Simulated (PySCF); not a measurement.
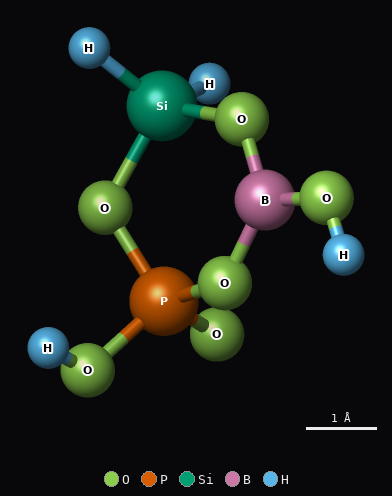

Figure 1. The structure as given in the input (ball-and-stick view, seen at a tilt). Bond lengths as drawn: B–O 1.33 to 1.37 Å, H–O 0.94 Å, H–Si 1.44 to 1.47 Å, O–P 1.45 to 1.60 Å and O–Si 1.61 to 1.68 Å.

# BSiPH4O6: geometry relaxation

The run: geometry relaxation of BSiPH4O6, SMILES O=P1(O)O[SiH2]OB(O)O1. Method and program: PBE0-D3(BJ)/def2-SVP geometry optimisation, gas phase (PySCF 2.14.0).

**The input**
```
{"job": {"xc": "PBE0", "basis": "def2-SVP", "d3": "d3bj", "grid": 2, "kind": "geom", "shake": 0.01}, "charge": 0, "multiplicity": 1}
O      1.002703     0.182355     2.276970
P      1.133530    -0.055827     0.855556
O      2.530379    -0.597961     0.416771
O      0.951115     1.205406    -0.110054
Si    -0.611689     1.681431    -0.489181
O     -1.511178     0.344164    -0.559075
B     -1.110865    -0.915504    -0.241025
O     -1.934592    -1.933416    -0.475285
O      0.130505    -1.152267     0.292357
H      2.668436    -0.681312    -0.510599
H     -0.414122     2.183111    -1.820279
H     -1.170341     2.511237     0.581975
H     -1.653671    -2.788790    -0.210728
```

The first line tells a small driver script what to run in PySCF; the rest is the geometry in Å.

Launch command:
```bash
OMP_NUM_THREADS=1 python <driver script> task.json out
```

**What the program printed**
```
step   0  E = -1108.46691641  max force = 0.026105
step   1  E = -1108.47762276  max force = 0.006358
step   2  E = -1108.47809523  max force = 0.001661
step   3  E = -1108.47815631  max force = 0.000816
step   4  E = -1108.47816507  max force = 0.000302
optimisation converged
```

**Trajectory as extended XYZ (Å, eV, eV/Å), 5 frames, from step=0 to step=4**
```
13
Properties=species:S:1:pos:R:3:forces:R:3 step=0 energy=-30162.92115
O     1.0027    0.1824    2.2770   -0.2353   0.3219   1.3424
P     1.1335   -0.0558    0.8556    0.7503   0.3858   0.2650
O     2.5304   -0.5980    0.4168    1.1198  -0.4702   0.9500
O     0.9511    1.2054   -0.1100   -0.1917  -0.0936  -0.0277
Si   -0.6117    1.6814   -0.4892    0.5142   1.1927   0.2109
O    -1.5112    0.3442   -0.5591   -0.7540  -1.2619  -0.0445
B    -1.1109   -0.9155   -0.2410   -0.3739  -0.0585  -0.0812
O    -1.9346   -1.9334   -0.4753   -1.0979   0.6569  -0.6040
O     0.1305   -1.1523    0.2924   -0.2398  -0.6903  -0.4134
H     2.6684   -0.6813   -0.5106    0.1905  -0.0957  -1.2612
H    -0.4141    2.1831   -1.8203   -0.2035   0.7369  -0.7798
H    -1.1703    2.5112    0.5820   -0.0531   0.4513   0.0180
H    -1.6537   -2.7888   -0.2107    0.5744  -1.0753   0.4255
13
Properties=species:S:1:pos:R:3:forces:R:3 step=1 energy=-30163.21249
O     0.9807    0.0538    2.3050    0.0516  -0.0210  -0.0438
P     1.1280   -0.1834    0.8672   -0.3270   0.0162  -0.2979
O     2.5580   -0.7212    0.4133   -0.0645   0.0348  -0.0110
O     0.8670    1.0841   -0.1106   -0.0813   0.0103   0.0384
Si   -0.6743    1.6411   -0.5495    0.1624  -0.1714   0.2309
O    -1.5685    0.2375   -0.5950   -0.0839   0.1771  -0.0248
B    -1.1795   -1.0294   -0.2758    0.1705  -0.0204   0.0421
O    -2.0152   -2.0630   -0.4952    0.0468   0.0043   0.0367
O     0.0932   -1.2831    0.2430    0.0955   0.1293   0.0664
H     2.6659   -0.7941   -0.5442   -0.0333   0.0120   0.0540
H    -0.5923    2.2855   -1.8744    0.0889  -0.0997  -0.1446
H    -1.2100    2.5978    0.4475   -0.0098  -0.1202   0.0695
H    -1.6374   -2.8982   -0.1979   -0.0159   0.0489  -0.0161
13
Properties=species:S:1:pos:R:3:forces:R:3 step=2 energy=-30163.22534
O     0.9809    0.0497    2.3020   -0.0164   0.0032  -0.0096
P     1.1192   -0.1795    0.8625   -0.0417  -0.0486  -0.0738
O     2.5478   -0.7125    0.4056    0.0260  -0.0118  -0.0059
O     0.8686    1.0894   -0.1069   -0.0272   0.0119   0.0274
Si   -0.6683    1.6362   -0.5428    0.0290   0.0260   0.0013
O    -1.5701    0.2414   -0.5935   -0.0563   0.0534   0.0016
B    -1.1770   -1.0248   -0.2762    0.0230  -0.0133   0.0152
O    -2.0155   -2.0559   -0.4899    0.0106  -0.0096   0.0078
O     0.0940   -1.2799    0.2384    0.0375   0.0854   0.0230
H     2.6490   -0.7796   -0.5521   -0.0010   0.0001   0.0063
H    -0.5646    2.2568   -1.8826    0.0288  -0.0508  -0.0191
H    -1.2114    2.5766    0.4634   -0.0066  -0.0445   0.0287
H    -1.6370   -2.8904   -0.1945   -0.0058  -0.0013  -0.0030
13
Properties=species:S:1:pos:R:3:forces:R:3 step=3 energy=-30163.22701
O     0.9770    0.0445    2.2969    0.0038   0.0060   0.0149
P     1.1197   -0.1801    0.8572   -0.0143  -0.0309   0.0080
O     2.5493   -0.7125    0.4017    0.0001  -0.0029   0.0009
O     0.8685    1.0921   -0.1051    0.0189   0.0098   0.0069
Si   -0.6675    1.6366   -0.5399    0.0029   0.0420  -0.0294
O    -1.5765    0.2472   -0.5883   -0.0378  -0.0282   0.0145
B    -1.1806   -1.0196   -0.2741   -0.0011  -0.0129  -0.0068
O    -2.0175   -2.0528   -0.4838   -0.0093   0.0072  -0.0007
O     0.0934   -1.2745    0.2316    0.0310   0.0212  -0.0092
H     2.6521   -0.7765   -0.5557    0.0040  -0.0017  -0.0097
H    -0.5538    2.2417   -1.8863    0.0017  -0.0091   0.0070
H    -1.2126    2.5689    0.4719    0.0000  -0.0007   0.0023
H    -1.6359   -2.8874   -0.1929   -0.0001   0.0003   0.0013
13
Properties=species:S:1:pos:R:3:forces:R:3 step=4 energy=-30163.22724
O     0.9788    0.0393    2.2969    0.0036   0.0017   0.0019
P     1.1207   -0.1816    0.8565    0.0010  -0.0128   0.0085
O     2.5504   -0.7123    0.3987    0.0004  -0.0028   0.0009
O     0.8687    1.0929   -0.1028    0.0045   0.0122   0.0066
Si   -0.6676    1.6369   -0.5390    0.0054   0.0132  -0.0141
O    -1.5792    0.2482   -0.5841   -0.0073  -0.0095   0.0143
B    -1.1809   -1.0188   -0.2732   -0.0135  -0.0018  -0.0027
O    -2.0205   -2.0503   -0.4808    0.0047  -0.0034   0.0022
O     0.0953   -1.2738    0.2274    0.0029  -0.0011  -0.0155
H     2.6535   -0.7737   -0.5590    0.0000  -0.0001  -0.0024
H    -0.5519    2.2366   -1.8873   -0.0018   0.0015   0.0026
H    -1.2123    2.5698    0.4723    0.0007   0.0061  -0.0038
H    -1.6392   -2.8858   -0.1924   -0.0007  -0.0032   0.0015
```

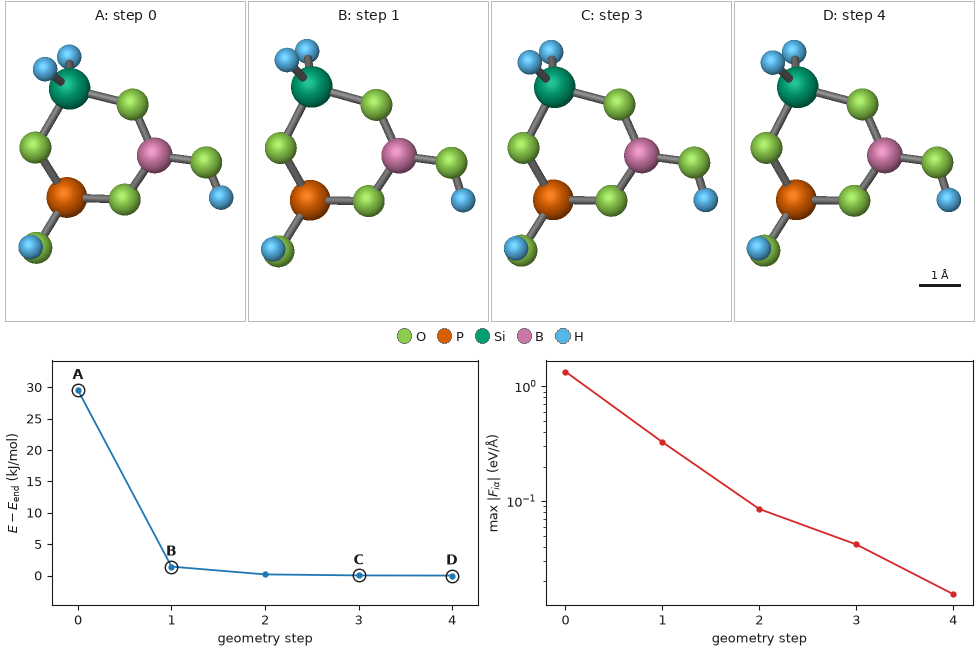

Figure 2. Frames of the relaxation (ball-and-stick view, seen at a tilt) above the curves, on which the letters mark them (steps are counted from 0).

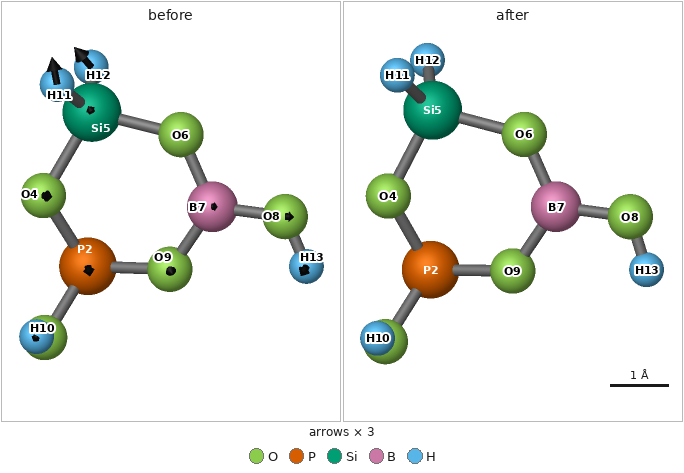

Figure 3. Before (left) and after (right) the relaxation, at one scale (ball-and-stick view, seen at a tilt). The black arrows give the displacements, magnified 3 times. After 4 geometry steps the energy has fallen by 29.5 kJ/mol. The largest force component goes from 1.3 to 0.015 eV/Å. The largest moves after the best rigid fit, 0.16 Å, are those of H11 and H12. Largest moves by element: H 0.16 Å, O 0.08 Å, P 0.06 Å, Si 0.04 Å, B 0.03 Å. Among the contacts that change: Si5–O6 1.613 → 1.662 Å, Si5–H11 1.436 → 1.480 Å, P2–O9 1.589 → 1.625 Å, P2–O3 1.561 → 1.592 Å. Among the angles that change: H11–Si5–H12 122.1° → 113.3°, O4–Si5–H11 100.4° → 107.2°, B7–O8–H13 117.5° → 111.8°. (Atoms are counted from 1 in the order of the input.)

**Key numbers**

```csv
quantity,value
outcome,converged
total energy,−1108.478165 hartree
dipole moment,3.99 D
point group,C1
hardware,"1 CPU thread, shared host"
wall time,1.8 min
peak memory,0.78 GiB
```

Hardware: one thread of Arm Neoverse V1. The machine was shared with other jobs.
